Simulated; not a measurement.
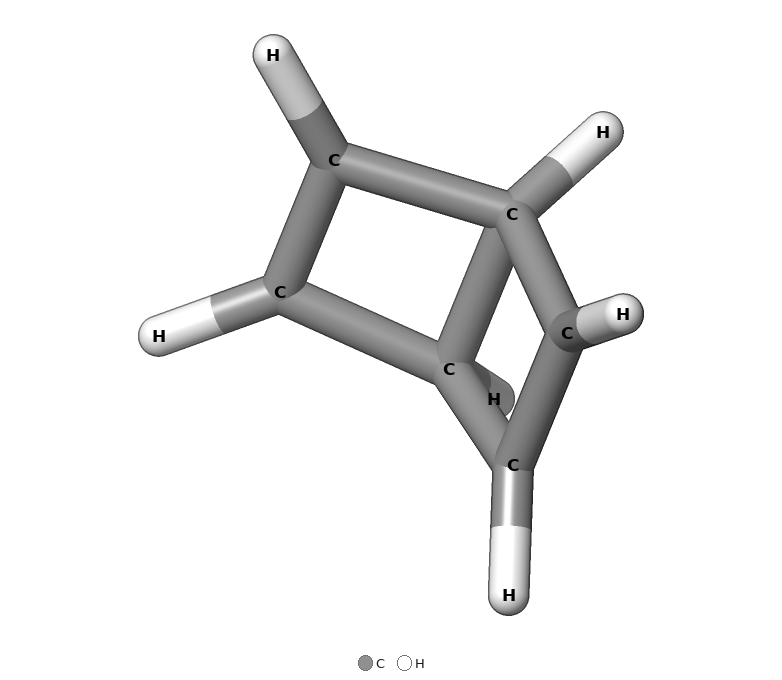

The structure as it stands in the input.

Input:

```yaml
crystal:
  periodic: [false, false, false]
  atoms:
    - {symbol: C, position_ang: [-0.749738, -1.258171, 0.225772]}
    - {symbol: C, position_ang: [0.387836, -1.114728, 0.905668]}
    - {symbol: C, position_ang: [0.434499, 0.393022, 0.733766]}
    - {symbol: C, position_ang: [1.011286, 0.921716, -0.567301]}
    - {symbol: C, position_ang: [-0.126416, 0.778491, -1.247029]}
    - {symbol: C, position_ang: [-0.898364, 0.224972, -0.062650]}
    - {symbol: H, position_ang: [-1.338378, -2.115978, -0.076879]}
    - {symbol: H, position_ang: [1.077611, -1.811361, 1.367008]}
    - {symbol: H, position_ang: [0.482138, 1.021720, 1.623220]}
    - {symbol: H, position_ang: [2.011260, 1.238320, -0.838858]}
    - {symbol: H, position_ang: [-0.404951, 0.934031, -2.282473]}
    - {symbol: H, position_ang: [-1.809784, 0.732766, 0.253754]}
basis:
  gaussian: {orbitals: def2-SVP}
hamiltonian: {xc: {name: PBE}, dispersion: d4}
md: {timestep: 0.5 fs, n_steps: 20, ensemble: nvt_nose_hoover, temperature: 300, initial_velocities: maxwell_boltzmann, seed: 663}
```

It was started with:

```sh
dft run in.yaml --threads 4 --pin off --events-out ev --progress --plain --max-ram 10444MiB
```

What the program printed (its end):

```
mean field -6303.17946359 eV, -231.6375728386 hartree, gradient 2.2e-5 eV, S^2 0.000000; 1 other end points of the search recorded, 0 dependent functions left out
the calculation of the forces begins
reference -6303.17949566 eV, -231.6375740169 hartree; 21, 21 occupied and 93, 93 virtual orbitals, 1296 factors
md step    20: t =    10.00 fs  T =   113.5 K  F+E_penalty+E_count = -6303.46292840 eV  E_kin = 0.146720 eV  conserved = -6303.31661312 eV  (54 SCF iters)
Total energy: -6303.46296047 eV, -231.6479911564 hartree
Atom 0 at    -0.780999    -1.265924     0.215460 Å, force     1.312935     0.110291     0.929488 eV/Å
Atom 1 at     0.417660    -1.107325     0.878745 Å, force    -1.712150    -0.569371    -0.047887 eV/Å
Atom 2 at     0.465124     0.378037     0.721703 Å, force    -0.869104     1.368642     0.786259 eV/Å
Atom 3 at     1.043068     0.958698    -0.539398 Å, force    -2.072944    -0.569704    -1.080752 eV/Å
Atom 4 at    -0.135556     0.759769    -1.223381 Å, force     1.330965     0.402404    -0.105157 eV/Å
Atom 5 at    -0.950962     0.230114    -0.088725 Å, force     2.148188    -0.576325     0.996441 eV/Å
Atom 6 at    -1.390960    -2.150276     0.001864 Å, force    -0.168283    -0.107896    -0.156264 eV/Å
Atom 7 at     1.046405    -1.741495     1.511315 Å, force     0.257936    -0.393264    -0.234771 eV/Å
Atom 8 at     0.500364     1.024487     1.647524 Å, force    -0.035098    -0.470178    -0.305421 eV/Å
Atom 9 at     2.028813     1.254805    -0.869903 Å, force     0.671534     0.183193    -0.041239 eV/Å
Atom 10 at    -0.363316     0.735214    -2.280127 Å, force    -0.197242     0.354213    -0.830503 eV/Å
Atom 11 at    -1.794242     0.780646     0.318963 Å, force    -0.666736     0.267995     0.089807 eV/Å
Dipole moment:    -0.000171    -0.020656     0.050956 e Å
```

Self-consistency was reached.

Timing: the run behind this (12 atoms in its input) needed 29 s of wall time on 4 threads of Intel Xeon at 2.8 GHz. The host was shared, so the time is rough. The program was a development build.
